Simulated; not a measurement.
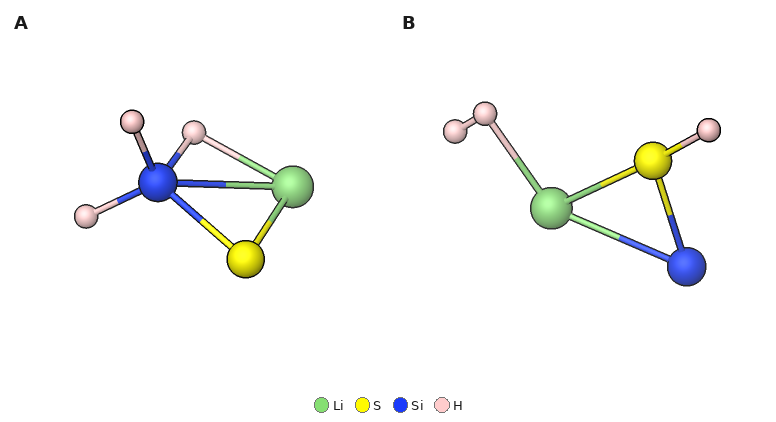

2 stationary structures of one formula. Geometries: PBE0-D4/def2-TZVP. Electronic energies: r2SCAN-D4/def2-TZVPP, without zero-point energy. No frequency run is at hand to confirm each as a minimum.

**Which is lowest in energy, and by how much?**

A is lowest (Cs); B lies 343.8 kJ/mol above it (Cs).

Time and hardware: of two timed runs behind this (r2SCAN-D4/def2-TZVPP), the shorter took 3.6 s of wall time and the longer 3.7 s, on 2 threads of Arm Neoverse V1. Shared hosts; development build.
